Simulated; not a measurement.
# TaF4: a closer look at a trial structure

The task, for TaF4: see whether it has a gap, which orbitals make up the states near it and how charge is shared and tighten the relaxation.

Program: an electronic-structure code. Level of theory: DFT PBE, scalar-relativistic, plane waves, PAW. These are calculated values, not measurements.

## (1) Starting point

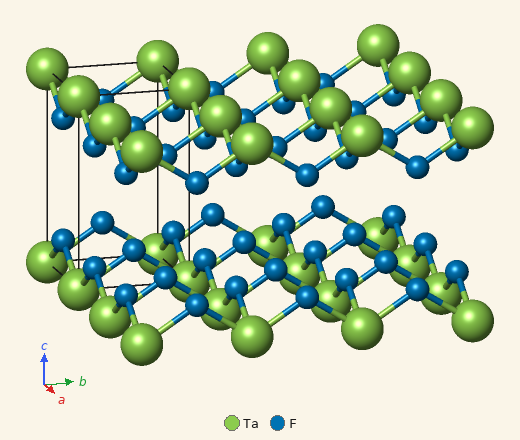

Start, viewed slightly off an axis; tantalum green, fluorine blue. 3×3×1 cells are drawn. Atoms on the faces are drawn again on the opposite ones.

Coordinates:

```cif
data_structure
_symmetry_space_group_name_H-M 'P 1'
_symmetry_Int_Tables_number 1
_cell_length_a 3.5542
_cell_length_b 3.5542
_cell_length_c 6.1776
_cell_angle_alpha 90.000
_cell_angle_beta 90.000
_cell_angle_gamma 90.000
_cell_volume 78.04
loop_
_atom_site_label
_atom_site_type_symbol
_atom_site_fract_x
_atom_site_fract_y
_atom_site_fract_z
_atom_site_occupancy
Ta1 Ta 0.00000 0.00000 0.00000 1
F1 F 0.50000 0.00000 0.18353 1
F2 F 0.00000 0.50000 0.81647 1
F3 F 0.50000 0.00000 0.81647 1
F4 F 0.00000 0.50000 0.18353 1
```

The cell was relaxed beforehand at this level, from a generated guess; it needn't be the stable form of this composition. At a tolerance of 0.05 Å it has space group P4/mmm (No. 123); it has 15.61 Å³/atom, an uncorrected energy of -2.81 eV/atom over the elements.

## (2) Static run: bands, density of states and charges

Contents of input.yaml:

```yaml
crystal:
  lattice:
    - [3.5541739126, 0.0, 0.0]
    - [0.0, 3.5541739126, 0.0]
    - [0.0, 0.0, 6.1775591547]
  atoms:
    - { symbol: Ta, position: [0.0, 0.0, 0.0], spin: 0.55 }
    - { symbol: F, position: [0.5, 0.0, 0.1835258154] }
    - { symbol: F, position: [0.0, 0.5, 0.8164741846] }
    - { symbol: F, position: [0.5, 0.0, 0.8164741846] }
    - { symbol: F, position: [0.0, 0.5, 0.1835258154] }
basis:
  ecutwfc: 420
kpoints:
  mp_grid: { grid: [10, 10, 6] }
  band_path:
    path:
      - [[0.0, 0.0, 0.0], [0.0, 0.5, 0.0], [0.5, 0.5, 0.0], [0.0, 0.0, 0.0], [0.0, 0.0, 0.5], [0.0, 0.5, 0.5], [0.5, 0.5, 0.5], [0.0, 0.0, 0.5]]
      - [[0.0, 0.5, 0.0], [0.0, 0.5, 0.5]]
      - [[0.5, 0.5, 0.0], [0.5, 0.5, 0.5]]
    npoints: 14
hamiltonian:
  xc: pbe
scf:
  occupations: { method: gaussian, width: 0.1 }
  n_extra_bands: 12
output:
  forces: true
  stress: true
  eigenvalues: true
  populations: true
  dos: { projected: true, de: 0.02, nscf_kmesh: { grid: [12, 12, 8] } }
  bader: true
  write_density: true
  write_potential: true
  elf: true
  volumetric_format: npy
magnetization:
  spin_polarized: true
checkpoint:
  read: start.run
  write: ck
  compress: false
  write_wavefunctions: false
  write_every: 100000
```

The run is started by

```sh
> dft run input.yaml --threads 1 --pin off --max-ram 2048MiB --backend cpu --events-out ev --progress --plain --runs-dir out
```

Standard output:

```text
Warning: RAYON_NUM_THREADS=1 ignored (pool sized by the plan → 1); use --threads N
scf.n_extra_bands = 12 over 21 filled bands (N_el = 41.0): the run solves 33 bands
Engine: dft, x86_64-unknown-linux-gnu
Pseudopotentials: kind: paw
Pseudopotential: Ta, paw, valence charge 13, recommended cutoff 420 eV (normal), Ta.paw
Pseudopotential: F, paw, valence charge 7, recommended cutoff 420 eV (normal), F.paw
Functional definition: PBE
  parameter kappa = 0.804
  parameter beta = 0.06672455060314922
  exchange = pbe_x(kappa = kappa, mu = beta*pi^2/3)
  correlation = pbe_c(beta = beta)
Crystal: 5 atoms, lattice volume = 78.036 Å³
Basis set: ecut = 420 eV, 1521 PW (Γ), exchange–correlation on 48×48×90 points (8 copies of the dense FFT grid, shifted against one another)
Bands: 33, of which v1, the nominal top of the filled ones, is band 21 counted from 1 (20 counted from 0)
Symmetry: 16 space group operations
Space group: P4/mmm (ITA 123), of the structure as read, at distance tolerance 4.3e-5 Å
Magnetic group: BNS 123.339 (UNI 999), of the structure as read, at distance tolerance 4.3e-5 Å
k-points: 84 of 600
Non-local potential: Ta, projectors of the file, l = 0: 3, l = 1: 2, l = 2: 2, l = 3: 1
Non-local potential: F, projectors of the file, l = 0: 2, l = 1: 2, l = 2: 1
PAW form: soft (Blöchl's): semilocal exchange-correlation on the pseudo side does not see the compensation charge
PAW one-centre angular grid: Ta, 590 points (default); XC on 64 Gauss nodes
PAW one-centre angular grid: F, 110 points (default); XC on 64 Gauss nodes
Initial density: read from a saved state, or passed on in memory by an earlier SCF of this step, an earlier step, the calling program or the single point that the run made first
Stability of the state it starts from, as read at its close in the collinear treatment: not read negative (Ritz values of 1 − χ₀K, real part plus size of imaginary part, from 1.0 to 1.5, by its mixing steps under the symmetry group of the SCF that read it); its run was given moments
Starting moments: Σ|m| = 0.55 μB on 1 of 5 sites; this step starts from the density that it was given
Initial wavefunctions: pseudopotential atomic-orbital guess
Functional: x = pbe(κ = 0.804, μ = 0.2195149727645171), c = pbe(β = 0.06672455060314922)
iter 1 solved again at ethr=1.16e-8 eV; its pass at ethr=3.10e-3 eV (dr2=4.74e-6 eV) is discarded
SCF iter   1: F=—  HF=-13168.675394 eV  |F-HF|=—  |Δ(HF+E_count)|=         —  Δρ=2.35e-7 (↑2.35e-7 ↓2.14e-7)  dr2=7.58e-11  dr2_m=7.12e-13  M=1.000 μB ∫|m|=1.047 μB  β_m=0.30  ethr=1.16e-8  ⟨swp⟩=3.6  Hψ=42742  notcnv=0
eigensolver tolerance schedule: the retry pair's looser diagonalisation over-reported the residual by 62557.54 of it (diagonalisation noise at 0.30 of the residual, at the tolerance the schedule requests for it); recorded, not acted on — ethr = c·dr2/N_el stays at c = 1.0e-1
preconditioner: auto → none  [metal: Δε(μ)=0.004 eV  Ē_g=18.953 eV  σ=0.100 eV  W_gap=0.02  n_scr=16 (ndim 8)  ℏωp=24.1 eV  f_vac=0.324  D(μ)=2.68/eV (n_scr^D=16)]
SCF iter   2: F=-13168.675394 eV  HF=-13168.675394 eV  |F-HF|=4.37e-11  |Δ(HF+E_count)|=   2.20e-8  Δρ=1.65e-7 (↑1.65e-7 ↓1.48e-7)  dr2=5.78e-11  dr2_m=6.44e-13  M=1.000 μB ∫|m|=1.047 μB  ethr=1.00e-12  ⟨swp⟩=11.4  Hψ=32400  notcnv=0
SCF 1 converged in 2 iterations: F = -13168.675394 eV  dr2 = 5.78e-11
NSCF: frozen V_eff on 129 k-points
NSCF: frozen V_eff on 140 k-points
SCF converged after 2 iterations
Magnetization: 1.0000 μB (21.0000 up, 20.0000 down)
Absolute magnetization: 1.0488 μB (∫|ρ↑−ρ↓|, with the PAW one-centre terms)
Spin contamination: 0.0025 ħ² per cell (⟨S²⟩ above its minimum at these occupations)
Per-site moments (μB) at R_I (Å): [(0.5024502226462515, 0.8695249544365529), (0.004134395557984705, 0.8695249544365529), (0.0041343955579847, 0.8695249544365529), (0.004134395557984763, 0.8695249544365529), (0.0041343955579846384, 0.8695249544365529)]
Free energy (F): -13168.675394 eV
Harris-Foulkes:  -13168.675394 eV  (|F-HF|=4.37e-11)
Internal energy: -13168.661979 eV  (E = F + TS)
E sigma→0 (E₀):  -13168.668686 eV
Entropy (-TS):   -0.013415 eV (-2.683 meV/atom)
Fermi energy:    5.747008 eV
--- Per-component energies (eV) ---
  E_band       = -497.296843
  E_kinetic    = 1188.755424
  E_local      = -4980.169456  (includes V_loc(G=0)·N_el)
  E_nonlocal   = 306.128350
  E_hartree    = 1987.082197
  E_xc         = -535.454404
  E_vxc        = -610.292386  (∫ρ·V_xc dr)
  E_paw        = -9197.796032  (= ΣΔE_a)
  E_vpaw       = -375.891907  (= ΣTr[D̂ρ^β])
  E_aug_tail   = 0.008673  (compensation charges beyond the density's cutoff)
  E_ewald      = -1937.216730
  E_smearing   = -0.013415  (= −TS)
  E_closure    = 0.000000  (closes the sum)
  Σ components = -13168.675394   (vs F -13168.675394, Δ=0.00e0)
--- Forces (eV/Å), atoms counted from 1 ---
  atom   1  Ta     0.00000000     0.00000000     0.00000000
  atom   2  F     -0.00000000     0.00000000     0.00252298
  atom   3  F      0.00000000     0.00000000    -0.00252298
  atom   4  F      0.00000000     0.00000000    -0.00252298
  atom   5  F     -0.00000000     0.00000000     0.00252298
  max |Σ_I F_I| component: 1.30e-18 eV/Å
--- Stress (GPa, compression-positive) ---
        0.015666       0.000000       0.000000
        0.000000       0.015666       0.000000
        0.000000       0.000000      -0.031556
  P = ⅓ Tr σ = -0.0001 GPa (-0.001 kbar)
--- Band table (eV; the first three rows and the last of 168) ---
  k-point 0 ↑: bands = ["-65.1612", "-31.7106", "-31.7106", "-31.6107", "-20.5210", "-19.6429", "-19.3410", "-18.7771", "-3.3521", "-3.3521", "-3.2790", "-2.3903", "-1.8616", "-1.8616", "0.0953", "0.1874", "0.1874", "0.4740", "0.4740", "0.7534", "5.3272", "5.6614", "8.6625", "9.4603", "10.2562", "10.2562", "12.6887", "14.0590", "16.8725", "18.3330", "18.9428", "18.9428", "21.0129"]
  k-point 1 ↑: bands = ["-65.1612", "-31.7106", "-31.7106", "-31.6107", "-20.5202", "-19.6425", "-19.3421", "-18.7776", "-3.3534", "-3.3534", "-3.2591", "-2.3842", "-1.8597", "-1.8597", "0.0529", "0.1879", "0.1879", "0.4730", "0.4730", "0.7425", "5.3273", "5.6649", "8.8209", "9.4671", "10.2544", "10.2544", "12.0132", "14.8727", "16.9114", "18.1599", "18.9824", "18.9824", "20.9892"]
  k-point 2 ↑: bands = ["-65.1612", "-31.7106", "-31.7106", "-31.6107", "-20.5185", "-19.6418", "-19.3444", "-18.7785", "-3.3557", "-3.3557", "-3.2191", "-2.3714", "-1.8559", "-1.8559", "-0.0328", "0.1892", "0.1892", "0.4711", "0.4711", "0.7215", "5.3273", "5.6717", "9.2447", "9.4809", "10.2508", "10.2508", "11.0865", "16.1427", "17.0408", "17.8903", "19.0669", "19.0669", "20.2389"]
  k-point 83 ↓: bands = ["-64.7380", "-31.4757", "-31.4757", "-30.7309", "-19.3997", "-19.3997", "-19.3797", "-19.3797", "-3.8632", "-3.2628", "-2.1324", "-1.6748", "-1.6117", "-1.4517", "-1.4517", "-0.0584", "0.0806", "0.0806", "0.8848", "1.2083", "6.9119", "6.9554", "8.0168", "8.0168", "9.6761", "14.5144", "15.6607", "16.2971", "16.7872", "16.7872", "17.0356", "17.4477", "17.4477"]
--- Löwdin populations: 5 sites ---
  site symbol       q [e]    m [muB]
     0     Ta     11.1763     0.9792
     1      F      7.4176    -0.0003
     2      F      7.4176    -0.0003
     3      F      7.4176    -0.0003
     4      F      7.4176    -0.0003
  spilling = 0.003739 (of n_electrons = 41.000000)
--- Bader charges: 5 sites ---
  site symbol  charge [e]  shift [e]    m [muB]
     0     Ta      2.7391     0.0014     0.8719
     1      F     -0.6848     0.0003     0.0320
     2      F     -0.6848     0.0003     0.0320
     3      F     -0.6848     0.0003     0.0320
     4      F     -0.6848     0.0003     0.0320
  estimated error of the sums over rays = 4.2e-4 e
```

Run time: 58 s. Hardware: 1 thread of Intel Xeon Platinum 8488C (Sapphire Rapids), shared host; peak memory 0.61 GiB.

start.run is the saved state of the run that this one goes on from.

Site by site:

```tsv
atom	moment in the atom's sphere (μB)	Löwdin electrons	Bader charge (e)	Bader volume (Å³)
Ta1	0.50	11.18	+2.74	11.0
F2	0.00	7.42	-0.68	13.3
F3	0.00	7.42	-0.68	13.3
F4	0.00	7.42	-0.68	13.3
F5	0.00	7.42	-0.68	13.3
```

The Löwdin counts miss 0.15 of the 41 electrons, which the atomic orbitals do not span, so they are no charges.

From bands.tsv, the levels nearest the Fermi level at the path's corners, in eV from the Fermi level:

| point | band 19 up | band 20 up | band 20 dn | band 21 up | band 22 up | band 21 dn | band 22 dn | band 23 up |
| --- | --- | --- | --- | --- | --- | --- | --- | --- |
| Γ | -5.27 | -4.99 | -4.97 | -0.42 | -0.09 | 0.38 | 1.41 | 2.92 |
| X | -5.63 | -5.26 | -5.23 | -0.46 | 0.48 | 0.96 | 1.17 | 2.35 |
| M | -4.85 | -4.53 | -4.54 | -0.40 | 0.56 | 1.12 | 1.18 | 1.87 |
| Γ | -5.27 | -4.99 | -4.97 | -0.42 | -0.09 | 0.38 | 1.41 | 2.92 |
| Z | -5.28 | -5.04 | -5.01 | -0.42 | -0.07 | 0.38 | 1.43 | 3.74 |
| R | -5.73 | -5.34 | -5.32 | -0.44 | 0.48 | 1.01 | 1.17 | 2.33 |
| A | -4.85 | -4.53 | -4.54 | -0.37 | 0.58 | 1.17 | 1.21 | 1.85 |
| Z | -5.28 | -5.04 | -5.01 | -0.42 | -0.07 | 0.38 | 1.43 | 3.74 |
| X | -5.63 | -5.26 | -5.23 | -0.46 | 0.48 | 0.96 | 1.17 | 2.35 |
| R | -5.73 | -5.34 | -5.32 | -0.44 | 0.48 | 1.01 | 1.17 | 2.33 |
| M | -4.85 | -4.53 | -4.54 | -0.40 | 0.56 | 1.12 | 1.18 | 1.87 |
| A | -4.85 | -4.53 | -4.54 | -0.37 | 0.58 | 1.17 | 1.21 | 1.85 |

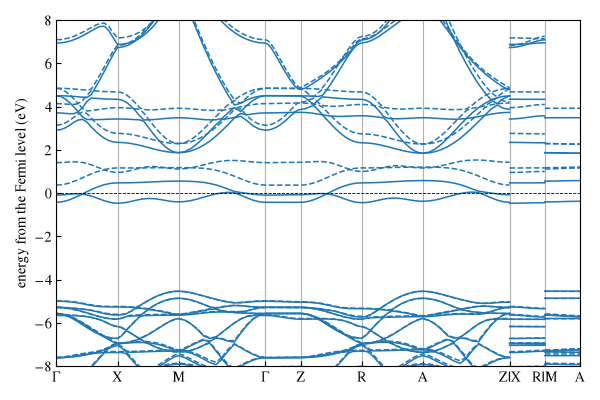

Bands along the path. Spin down is dashed. Deeper bands lie below the window drawn.

Counts of states by energy window (eV from the Fermi level), total and by projection:

```csv
from,to,total,Ta 5d,F 2p
-8,-7,4.79,0.32,4.35
-7,-6,3.84,0.11,3.66
-6,-5,7.62,0.07,7.50
-5,-4,0.69,0.00,0.69
-4,-3,0.00,0.00,0.00
-3,-2,0.00,0.00,0.00
-2,-1,0.00,0.00,0.00
-1,0,1.04,0.92,0.09
0,1,1.39,1.14,0.22
1,2,1.66,1.41,0.20
2,3,1.50,1.15,0.16
3,4,3.12,2.11,0.58
4,5,1.81,1.07,0.38
5,6,0.60,0.02,0.04
```

A further 23 or so states lie below the table's range.

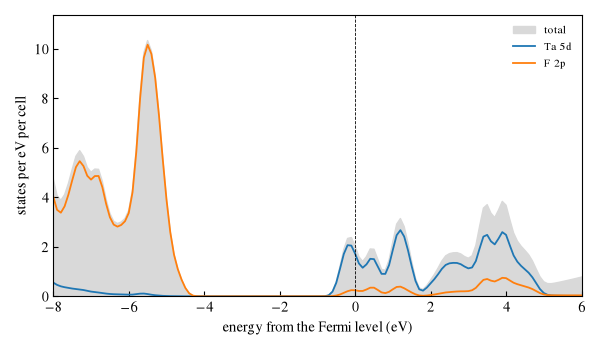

Total and projected density of states, smoothed over about 0.40 eV.

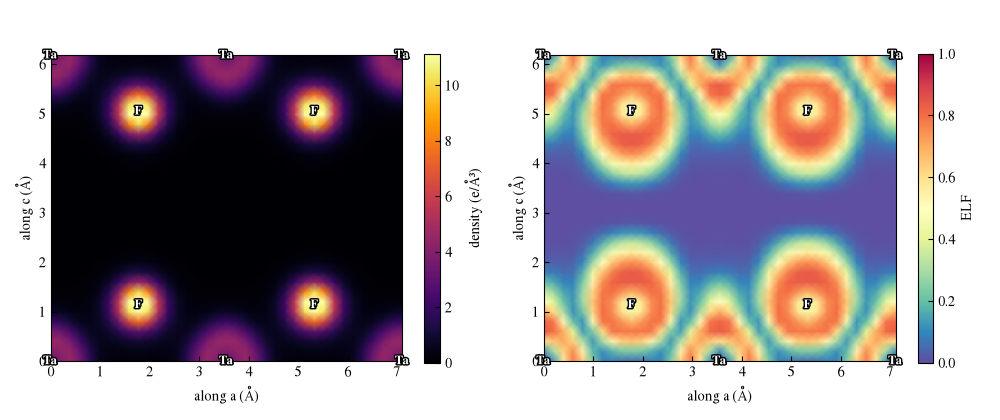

Density (left) and ELF (right) in a lattice plane of the grid's cell (edges 3.55 and 6.18 Å, at 0.000 of the third edge), which holds Ta and F. Only atoms in the plane are labelled; the density scale stops at 11.14 e/Å³. Both are smooth fields of the valence electrons: close to the nuclei they are not physical.

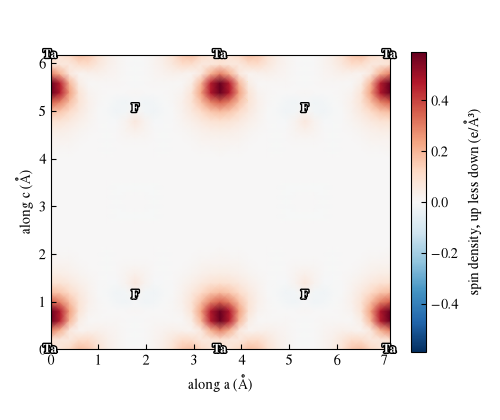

Spin density in a lattice plane of the grid's cell (edges 3.55 and 6.18 Å, at 0.000 of the third edge), which holds Ta and F.

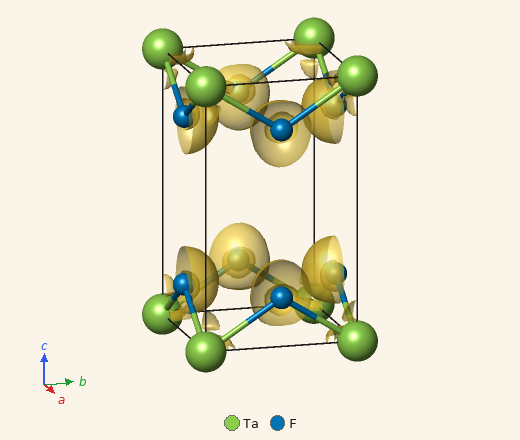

Surface of ELF = 0.74, drawn in one cell.

Maxima of ELF outside the ion cores: 0.84 beside F, off the lines to its neighbours, 0.6 Å from F; 0.80 in the shell around F, 0.6 Å from F.

(Part 1 of 3 ends here.)
